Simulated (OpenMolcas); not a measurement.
# CO: vibrational levels from the curve calculation

System: CO, SMILES [C-]#[O+].
Method: CASPT2/ANO-R1, sfX2C (OpenMolcas 26.06).

The geometry comes from this level: PBE0-D4/def2-TZVP.

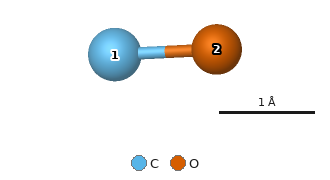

The structure as given in the input (ball-and-stick view, seen at a tilt; atoms are numbered from 1 in the order of the input). Bond lengths as drawn: C–O 1.12 Å.

### Input file
```
* CO CASPT2
&VIBROT
RoVibrational
Atoms=0 C 0 O
Potential
1.69886 -112.87800384
1.78390 -112.97963215
1.86894 -113.04830730
1.95209 -113.09133440
2.03712 -113.11673246
2.12216 -113.12806418
2.20720 -113.12891084
2.29224 -113.12217675
2.37728 -113.11001658
2.48310 -113.08978961
2.61160 -113.06069584
2.75900 -113.02475794
2.97254 -112.97301452
3.39584 -112.88408398
4.03268 -112.79564001
4.88305 -112.74370409
6.36838 -112.72913220
Plot=1.70 6.37 0.1
Grid=199
Range=1.699 6.368
Vibrations=3
Rotations=0 3
Orbital=0
```

Machine: 1 thread of Intel Xeon (Granite Rapids), 64 GiB of memory available, shared host.

Command:
```bash
export MOLCAS_MEM=1860
pymolcas step16.input > step16.log
```

### Log
```
--- Start Module: vibrot ---

                                              &VIBROT

                       available to each process: 1.9 GB of memory, 1 thread

 Vibration-Rotation spectrum for the CO   molecule.

 Rotational quantum number range   0  3
 Electronic angular momentum       0
 Vibrational quantum number range  0  2
 Mass of atom  12 C    21874.661835 au
 Mass of atom  16 O    29156.945699 au
 Reduced mass          12498.103786 au

 Statistics for numerical integration
 Number of steps           199
 Step length               0.006673
 Radial integration range  1.699000  6.368000 au
 logarithmic range         0.530040  1.851285

 Spectroscopic constants will be computed
 Matrix elements of operators will not be computed

 Potential read from input
       R(au)     E(au)
     1.698860 -112.878004
     1.783900 -112.979632
     1.868940 -113.048307
     1.952090 -113.091334
     2.037120 -113.116732
     2.122160 -113.128064
     2.207200 -113.128911
     2.292240 -113.122177
     2.377280 -113.110017
     2.483100 -113.089790
     2.611600 -113.060696
     2.759000 -113.024758
     2.972540 -112.973015
     3.395840 -112.884084
     4.032680 -112.795640
     4.883050 -112.743704
     6.368380 -112.729132
 A plot file of the potential will be generated
 Generating plot file:VIBPLT0

 Scaling parameter for potential:    1.000000

 extremum points
                        R(au)         Value
 Min point         2.171649   -113.129632
 Extrapolated value at infinity  -112.722891

 Eigenstates

  Vib. q.n.   Rot. q.n.    Energy
      0           0      0.004876
      1           0      0.014531
      2           0      0.024066
      0           1      0.004893
      1           1      0.014548
      2           1      0.024082
      0           2      0.004926
      1           2      0.014581
      2           2      0.024115
      0           3      0.004977
      1           3      0.014632
      2           3      0.024165

     Rotational constants for vibrational quantum number  0
     B= 1.853039E+00 cm-1     D= 5.621884E-06 cm-1
     Observed and computed term values (cm-1)
       1        3.706056E+00        3.706056E+00        1.179194E-08
       2        1.111803E+01        1.111803E+01       -6.551085E-09
       3        2.223566E+01        2.223566E+01        1.310241E-09

     Rotational constants for vibrational quantum number  1
     B= 1.836229E+00 cm-1     D= 5.612532E-06 cm-1
     Observed and computed term values (cm-1)
       1        3.672436E+00        3.672436E+00        3.310077E-10
       2        1.101717E+01        1.101717E+01       -1.838583E-10
       3        2.203394E+01        2.203394E+01        3.685230E-11

     Rotational constants for vibrational quantum number  2
     B= 1.819874E+00 cm-1     D= 5.623432E-06 cm-1
     Observed and computed term values (cm-1)
       1        3.639726E+00        3.639726E+00        2.182845E-10
       2        1.091904E+01        1.091904E+01       -1.212328E-10
       3        2.183768E+01        2.183768E+01        2.431833E-11

     Rotational constants B(nv) and D(nv) in cm-1
       1        1.853039E+00        5.621884E-06
       2        1.836229E+00        5.612532E-06
       3        1.819874E+00        5.623432E-06

     Spectroscopic constants De= 5.618121E-06 cm-1  Betae= 7.743100E-10 cm-1
     Observed and computed D values
       0        5.621884E-06        5.618508E-06        3.375376E-09
       1        5.612532E-06        5.619283E-06       -6.750752E-09
       2        5.623432E-06        5.620057E-06        3.375376E-09

     Spectroscopic constants Be,Alphae and Gammae
     Be= 1.861615E+00 cm-1    Alphae= 1.726565E-02 cm-1    Gammae= 2.277174E-04
     Observed and computed B values
       0        1.853039E+00        1.853039E+00        4.440892E-15
       1        1.836229E+00        1.836229E+00        1.132427E-14
       2        1.819874E+00        1.819874E+00        4.440892E-15

     Vibrational constants we  = 2.147506E+03 cm-1
                           wexe=-1.470573E+01 cm-1
                           weye= 3.144491E-01 cm-1
     Observed and computed band origins
       0        1.070116E+03        1.070116E+03       -3.637979E-11
       1        3.189233E+03        3.189233E+03       -1.705303E-10
       2        5.281768E+03        5.281768E+03       -4.501999E-10

     Spectroscopic constants for C O

     Range of J-values used in fit  0  3
     Range of v-values used in fit  0  2

     Re(a)                 1.1492
     De(ev)               11.0680
     D0(ev)               10.9353
     we(cm-1)        2.147506E+03
     wexe(cm-1)     -1.470573E+01
     weye(cm-1)      3.144491E-01
     Be(cm-1)        1.861615E+00
     Alphae(cm-1)    1.726565E-02
     Gammae(cm-1)    2.277174E-04
     Dele(cm-1)      5.618121E-06
     Betae(cm-1)     7.743100E-10

     Max deviation in term values is  9.72E-07 cm(-1)

     Term values(observed and computed) in cm(-1)

 J-value         0                     1                     2                     3

 v-value
     0   1070.12   1070.12     1073.82   1073.82     1081.23   1081.23     1092.35   1092.35
     1   3189.23   3189.23     3192.91   3192.91     3200.25   3200.25     3211.27   3211.27
     2   5281.77   5281.77     5285.41   5285.41     5292.69   5292.69     5303.61   5303.61

     observed G-values in cm(-1)

     v      G(v)     deltaG(v+1/2)
     0    1070.12
                       2119.12
     1    3189.23
                       2092.54
     2    5281.77
--- Stop Module: vibrot /rc=_RC_ALL_IS_WELL_ ---

.##################.
.# Happy landing! #.
.##################.

    Timing: Wall=0.02 User=0.02 System=0.00
```

### Results in brief

| quantity | value |
| --- | --- |
| outcome | converged |
| total energy | −113.129632 hartree |
| peak memory | 0.082 GiB |

Timing: the OpenMolcas run behind this (2 atoms in its input) took 0.18 s of wall time on one thread of Intel Xeon 6975P-C (Granite Rapids). The machine was shared with other jobs, which can slow a run.
